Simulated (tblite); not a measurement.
**Geometry relaxation of C₅H₁₁NO₂Si₂**

C₅H₁₁NO₂Si₂, computed with GFN2-xTB geometry optimisation, gas phase (tblite 0.8.0).

It belongs to a series of runs on one base structure; here: constitutional isomer.

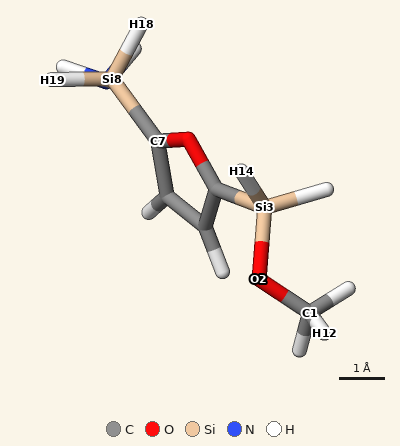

*The input geometry (stick view, seen at a tilt; atoms are numbered from 1 in the order of the input).*

### The input
```
{"job": {"kind": "relax", "xc": "GFN2-xTB", "basis": "xTB"}, "charge": 0, "multiplicity": 1}
C     -4.300400    -0.756700     0.435200
O     -3.451700    -0.060700    -0.384300
Si    -2.245300     0.840100     0.415600
C     -0.538800     0.271300     0.056300
C     -0.169400    -1.057300    -0.075300
C      1.186900    -1.056900    -0.332700
C      1.586500     0.271200    -0.324800
Si     3.281900     0.967700    -0.581700
N      4.508200    -0.228000    -0.119200
O      0.518100     1.017900    -0.077600
H     -4.204700    -1.834900     0.199500
H     -5.383300    -0.488200     0.257600
H     -4.098500    -0.650300     1.528500
H     -2.306400     2.212000    -0.173200
H     -2.511300     0.972500     1.851600
H     -0.831600    -1.933000    -0.003900
H      1.820100    -1.942800    -0.495000
H      3.377200     2.167000     0.246300
H      3.519000     1.351100    -1.979400
H      5.315700    -0.104200    -0.791600
H      4.919000     0.059000     0.811700
```

The first line tells a small driver script what to run in tblite; the rest is the geometry in Å.

Run as:
```bash
OMP_NUM_THREADS=1 python <driver script> task.json out
```

### The program's output
```
step      E/eV     max force
  0    -839.36080    2.562
  1    -839.74014    1.329
  2    -839.82430    0.839
  3    -839.88237    0.708
  4    -839.93260    0.649
  5    -839.97201    0.546
  6    -839.99659    0.417
  7    -840.01265    0.275
  8    -840.02240    0.225
  9    -840.03049    0.209
 10    -840.03726    0.216
 11    -840.04349    0.223
 12    -840.05018    0.241
 13    -840.05800    0.253
 14    -840.06582    0.214
 15    -840.07127    0.172
 16    -840.07428    0.129
 17    -840.07669    0.117
 18    -840.07948    0.143
 19    -840.08254    0.130
 20    -840.08506    0.134
 21    -840.08685    0.096
 22    -840.08850    0.087
 23    -840.09049    0.122
 24    -840.09280    0.120
 25    -840.09492    0.100
 26    -840.09664    0.098
 27    -840.09816    0.090
 28    -840.09973    0.119
 29    -840.10132    0.104
 30    -840.10294    0.098
 31    -840.10491    0.116
 32    -840.10766    0.126
 33    -840.11118    0.158
 34    -840.11495    0.199
 35    -840.11693    0.234
 36    -840.12034    0.197
 37    -840.12270    0.140
 38    -840.12527    0.117
 39    -840.12732    0.101
 40    -840.12944    0.104
 41    -840.13163    0.096
 42    -840.13349    0.097
 43    -840.13333    0.252
 44    -840.13530    0.058
 45    -840.13572    0.048
 46    -840.13653    0.050
 47    -840.13707    0.065
 48    -840.13785    0.052
 49    -840.13845    0.051
 50    -840.13890    0.047
 51    -840.13920    0.039
 52    -840.13951    0.053
 53    -840.13985    0.056
 54    -840.14030    0.047
 55    -840.14066    0.051
 56    -840.14107    0.039
 57    -840.14137    0.049
 58    -840.14162    0.049
 59    -840.14186    0.039
 60    -840.14214    0.036
 61    -840.14242    0.038
 62    -840.14269    0.037
 63    -840.14295    0.033
 64    -840.14319    0.040
 65    -840.14337    0.035
 66    -840.14351    0.035
 67    -840.14365    0.035
 68    -840.14384    0.034
 69    -840.14405    0.031
 70    -840.14423    0.028
 71    -840.14436    0.027
 72    -840.14450    0.026
 73    -840.14467    0.031
 74    -840.14487    0.029
 75    -840.14505    0.043
 76    -840.14523    0.036
 77    -840.14542    0.046
 78    -840.14567    0.038
 79    -840.14598    0.035
 80    -840.14631    0.060
 81    -840.14666    0.069
 82    -840.14717    0.059
 83    -840.14767    0.053
 84    -840.14804    0.062
 85    -840.14833    0.059
 86    -840.14867    0.052
 87    -840.14923    0.074
 88    -840.14977    0.068
 89    -840.15043    0.098
 90    -840.15099    0.072
 91    -840.15148    0.049
 92    -840.15190    0.055
 93    -840.15229    0.058
 94    -840.15287    0.058
 95    -840.15334    0.052
 96    -840.15388    0.042
 97    -840.15457    0.046
 98    -840.15534    0.069
 99    -840.15603    0.068
100    -840.15657    0.052
101    -840.15702    0.052
102    -840.15757    0.053
103    -840.15844    0.071
104    -840.15945    0.076
105    -840.16024    0.106
106    -840.16104    0.066
107    -840.16178    0.058
108    -840.16255    0.073
109    -840.16412    0.086
110    -840.16577    0.097
111    -840.16718    0.079
112    -840.16824    0.064
113    -840.16905    0.068
114    -840.16969    0.065
115    -840.17023    0.057
116    -840.17056    0.064
117    -840.17088    0.049
118    -840.17139    0.063
119    -840.17195    0.060
120    -840.17242    0.044
121    -840.17277    0.039
122    -840.17305    0.045
123    -840.17337    0.051
124    -840.17385    0.053
125    -840.17444    0.054
126    -840.17504    0.063
127    -840.17567    0.045
128    -840.17619    0.047
129    -840.17662    0.040
130    -840.17696    0.034
131    -840.17715    0.026
132    -840.17725    0.024
133    -840.17736    0.024
134    -840.17744    0.019
135    -840.17753    0.024
136    -840.17766    0.027
137    -840.17781    0.027
138    -840.17794    0.022
139    -840.17804    0.022
140    -840.17812    0.019
141    -840.17821    0.023
142    -840.17832    0.022
143    -840.17844    0.023
144    -840.17857    0.025
145    -840.17872    0.030
146    -840.17891    0.032
147    -840.17914    0.034
148    -840.17940    0.033
149    -840.17964    0.029
150    -840.17984    0.030
151    -840.17999    0.032
152    -840.18012    0.022
153    -840.18022    0.023
154    -840.18028    0.021
155    -840.18034    0.016
156    -840.18040    0.016
157    -840.18044    0.013
158    -840.18047    0.014
159    -840.18049    0.011
160    -840.18050    0.009
```

### Trajectory as extended XYZ (Å, eV, eV/Å), 5 of the 161 frames kept, from step=0 to step=160
```
21
Properties=species:S:1:pos:R:3:forces:R:3 step=0 energy=-839.36080
C    -4.3004   -0.7567    0.4352   -1.5030  -1.2820   0.5950
O    -3.4517   -0.0607   -0.3843    1.7270   1.4260   1.2450
Si   -2.2453    0.8401    0.4156   -1.2120   1.1800  -1.2550
C    -0.5388    0.2713    0.0563   -0.9700  -2.1720   0.1620
C    -0.1694   -1.0573   -0.0753   -0.9760  -0.8070   0.0450
C     1.1869   -1.0569   -0.3327    1.2090  -0.7280  -0.2120
C     1.5865    0.2712   -0.3248    0.3340  -1.4660  -0.0490
Si    3.2819    0.9677   -0.5817    0.4980  -0.0050   0.0400
N     4.5082   -0.2280   -0.1192    1.4060   1.6090   0.0660
O     0.5181    1.0179   -0.0776    0.6920   2.1750  -0.0800
H    -4.2047   -1.8349    0.1995   -0.1070   0.2410   0.0990
H    -5.3833   -0.4882    0.2576    0.9840  -0.0050   0.0600
H    -4.0985   -0.6503    1.5285   -0.2070   0.0310  -0.7430
H    -2.3064    2.2120   -0.1732   -0.1890  -0.4230   0.1390
H    -2.5113    0.9725    1.8516   -0.0440  -0.2130  -0.0030
H    -0.8316   -1.9330   -0.0039    0.4810   0.7340  -0.0680
H     1.8201   -1.9428   -0.4950   -0.4020   0.8440   0.1130
H     3.3772    2.1670    0.2463    0.0100   0.1950   0.0780
H     3.5190    1.3511   -1.9794   -0.0510  -0.0740  -0.0110
H     5.3157   -0.1042   -0.7916   -1.0760  -0.5160   1.0050
H     4.9190    0.0590    0.8117   -0.6050  -0.7450  -1.2280
21
Properties=species:S:1:pos:R:3:forces:R:3 step=40 energy=-840.12944
C    -4.3497   -0.7948    0.4595    0.0550  -0.0060   0.0110
O    -3.3709    0.0185   -0.1039    0.0070   0.0390  -0.0770
Si   -2.1836    0.9631    0.4602   -0.0090   0.0310  -0.0600
C    -0.5279    0.1560    0.1062    0.0030   0.0160   0.0620
C    -0.1234   -1.1437   -0.0749   -0.0020   0.0160  -0.0230
C     1.2613   -1.1071   -0.3177   -0.0050  -0.0390   0.0110
C     1.6404    0.2095   -0.2677   -0.0580  -0.0140   0.0470
Si    3.2612    1.0793   -0.6094   -0.0430  -0.0740   0.0060
N     4.4924   -0.0681   -0.2349   -0.0010  -0.0280   0.0670
O     0.5513    0.9678   -0.0072   -0.0360   0.0480  -0.0210
H    -4.1950   -1.8245    0.1285   -0.0160  -0.0230  -0.0180
H    -5.3341   -0.4563    0.1211    0.0550  -0.0100   0.0400
H    -4.3120   -0.7698    1.5497   -0.0470   0.0310   0.0290
H    -2.3127    2.1860   -0.3342   -0.0100  -0.0430   0.0600
H    -2.3470    1.2154    1.9014    0.0320  -0.0170  -0.0330
H    -0.7516   -2.0126   -0.0526   -0.0060   0.0230   0.0220
H     1.9026   -1.9433   -0.5015    0.0710  -0.0240  -0.0230
H     3.3125    2.3302    0.1567   -0.0510   0.0580   0.0140
H     3.4165    1.3372   -2.0406    0.0270   0.0410  -0.0510
H     5.4211    0.1139   -0.5782    0.0240  -0.0180   0.0410
H     4.5396   -0.4397    0.7029    0.0090  -0.0050  -0.1030
21
Properties=species:S:1:pos:R:3:forces:R:3 step=80 energy=-840.14631
C    -4.3129   -0.7830    0.4714    0.0130   0.0080  -0.0040
O    -3.4177    0.0977   -0.1333    0.0000   0.0260   0.0110
Si   -2.1740    0.9714    0.4283    0.0060   0.0150   0.0140
C    -0.5318    0.1425    0.0678   -0.0020   0.0170  -0.0180
C    -0.1144   -1.1594   -0.0575   -0.0150   0.0010   0.0220
C     1.2691   -1.1220   -0.3100   -0.0170  -0.0060  -0.0160
C     1.6296    0.2008   -0.3269    0.0010  -0.0080   0.0080
Si    3.2438    1.0941   -0.6337   -0.0130   0.0020   0.0140
N     4.4657   -0.0632   -0.2622   -0.0570  -0.0160   0.0110
O     0.5352    0.9597   -0.0976    0.0120   0.0030   0.0000
H    -4.0803   -1.8110    0.1811    0.0160   0.0090  -0.0030
H    -5.3213   -0.5377    0.1297    0.0050  -0.0150   0.0040
H    -4.2782   -0.7063    1.5600   -0.0050  -0.0010  -0.0010
H    -2.2894    2.2202   -0.3170   -0.0090  -0.0300  -0.0120
H    -2.2893    1.1802    1.8809   -0.0130  -0.0070  -0.0050
H    -0.7359   -2.0289    0.0247   -0.0030  -0.0170  -0.0060
H     1.9209   -1.9582   -0.4651    0.0170   0.0150  -0.0020
H     3.2381    2.3168    0.1855   -0.0050   0.0140  -0.0060
H     3.4403    1.4352   -2.0456    0.0050  -0.0060   0.0110
H     5.4295    0.1961   -0.3826    0.0510   0.0050  -0.0180
H     4.3641   -0.6281    0.5658    0.0120  -0.0080  -0.0040
21
Properties=species:S:1:pos:R:3:forces:R:3 step=120 energy=-840.17242
C    -4.1157   -0.8376    0.4574   -0.0050  -0.0230  -0.0260
O    -3.5362    0.3325   -0.0313   -0.0120  -0.0270  -0.0010
Si   -2.1937    1.1122    0.4343   -0.0040   0.0080   0.0170
C    -0.5983    0.1834    0.0998    0.0040   0.0240  -0.0040
C    -0.2244   -1.1279   -0.0656    0.0050   0.0120   0.0020
C     1.1627   -1.1283   -0.3064   -0.0110  -0.0040  -0.0110
C     1.5686    0.1806   -0.2739   -0.0050  -0.0090   0.0100
Si    3.1906    1.0567   -0.5840    0.0030  -0.0080   0.0000
N     4.4056   -0.1235   -0.2707   -0.0110   0.0040  -0.0420
O     0.4997    0.9662   -0.0263    0.0070   0.0260  -0.0150
H    -3.5204   -1.7100    0.1755   -0.0040   0.0030   0.0240
H    -5.1101   -0.9306    0.0163    0.0130   0.0060   0.0250
H    -4.2035   -0.8064    1.5466   -0.0140  -0.0170  -0.0290
H    -2.2980    2.2771   -0.4299   -0.0200   0.0170   0.0010
H    -2.2372    1.4165    1.8732   -0.0010   0.0110   0.0060
H    -0.8690   -1.9843   -0.0233   -0.0070   0.0130   0.0070
H     1.7884   -1.9786   -0.4863    0.0180  -0.0100   0.0010
H     3.2176    2.2653    0.2555   -0.0050   0.0000  -0.0020
H     3.3466    1.4233   -1.9949    0.0250  -0.0080   0.0140
H     5.3642    0.1050   -0.4721    0.0300   0.0040  -0.0010
H     4.3537   -0.6748    0.5699   -0.0040  -0.0220   0.0240
21
Properties=species:S:1:pos:R:3:forces:R:3 step=160 energy=-840.18050
C    -4.0420   -0.9066    0.4607    0.0000  -0.0010   0.0030
O    -3.5335    0.3019   -0.0125   -0.0010   0.0030  -0.0010
Si   -2.2321    1.1611    0.4332    0.0050  -0.0080   0.0000
C    -0.6119    0.2781    0.0840    0.0040   0.0010  -0.0010
C    -0.2561   -1.0411   -0.0618   -0.0010  -0.0010  -0.0010
C     1.1295   -1.0664   -0.3035    0.0000  -0.0010  -0.0010
C     1.5539    0.2369   -0.2896    0.0000   0.0020  -0.0010
Si    3.2146    1.0449   -0.5819    0.0040  -0.0020   0.0020
N     4.3688   -0.2006   -0.2873   -0.0020  -0.0030   0.0040
O     0.4967    1.0440   -0.0553    0.0020   0.0030   0.0040
H    -3.3635   -1.7318    0.2334    0.0030  -0.0060   0.0020
H    -4.9980   -1.0863   -0.0333   -0.0060   0.0020  -0.0030
H    -4.1988   -0.8692    1.5414    0.0000   0.0000   0.0030
H    -2.4206    2.3157   -0.4311    0.0000   0.0020  -0.0060
H    -2.2680    1.4769    1.8700   -0.0020   0.0040   0.0020
H    -0.9145   -1.8857   -0.0041    0.0000  -0.0010   0.0010
H     1.7465   -1.9264   -0.4693   -0.0040  -0.0060   0.0000
H     3.2938    2.2355    0.2799    0.0000   0.0020  -0.0020
H     3.4106    1.4225   -1.9841    0.0030   0.0070   0.0020
H     5.3422   -0.0094   -0.4585   -0.0060   0.0010  -0.0020
H     4.2735   -0.7772    0.5334   -0.0010   0.0010  -0.0040
```

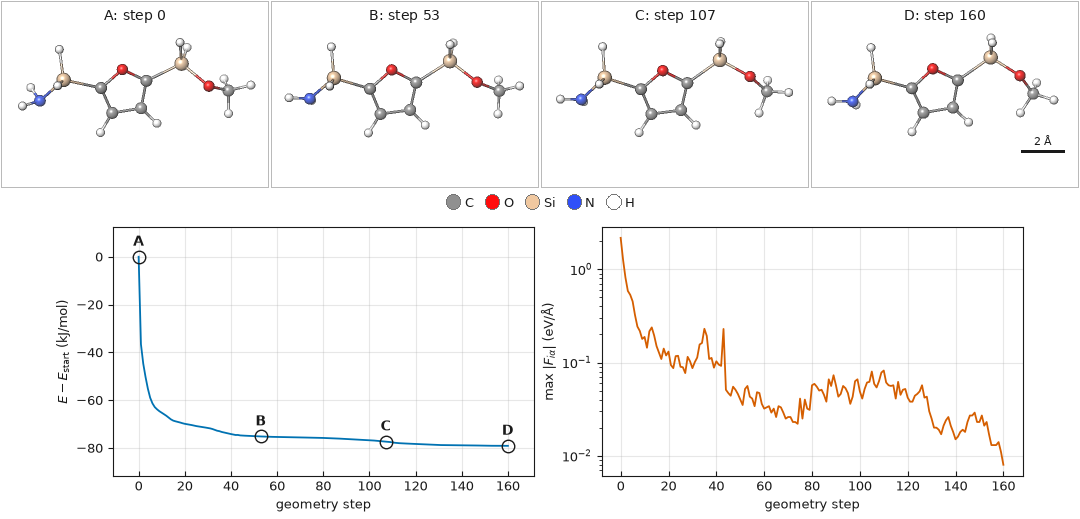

*Frames of the relaxation (ball-and-stick view, seen at a tilt) above the curves, on which the letters mark them (steps are counted from 0).*

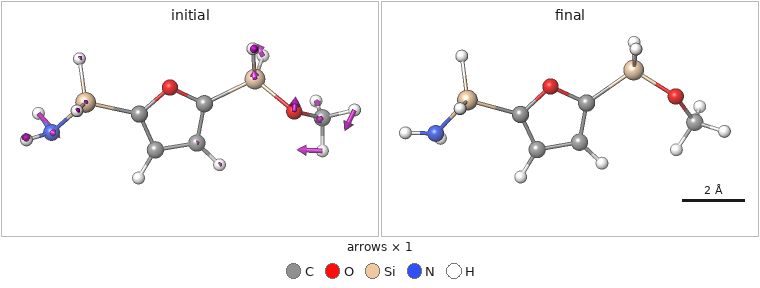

*Before (left) and after (right) the relaxation, at one scale (ball-and-stick view, seen at a tilt). The pink arrows give the displacements, at true length.*

The atom that moves furthest after the best rigid fit is H21 (1.09 Å). Largest moves by element: H 1.09 Å, O 0.52 Å, Si 0.32 Å, C 0.30 Å, N 0.22 Å. Among the contacts that change: O2–Si3 1.705 → 1.622 Å, C4–O10 1.301 → 1.355 Å, N9–H20 1.058 → 1.007 Å, Si8–N9 1.774 → 1.723 Å. Among the angles that change: C1–O2–Si3 115.2° → 131.2°, Si8–N9–H20 106.4° → 118.8°, Si8–N9–H21 108.4° → 119.3°. The energy falls by 79.1 kJ/mol in 160 geometry steps. The largest force component goes from 2.2 to 0.008 eV/Å. (Atoms are counted from 1 in the order of the input.)

### Key numbers

```tsv
quantity	value
outcome	converged
total energy	−840.1805 eV
hardware	1 CPU thread, shared host
wall time	1.7 s
peak memory	0.18 GiB
```

Hardware: one thread of Arm Neoverse V1. The machine was shared with other jobs.
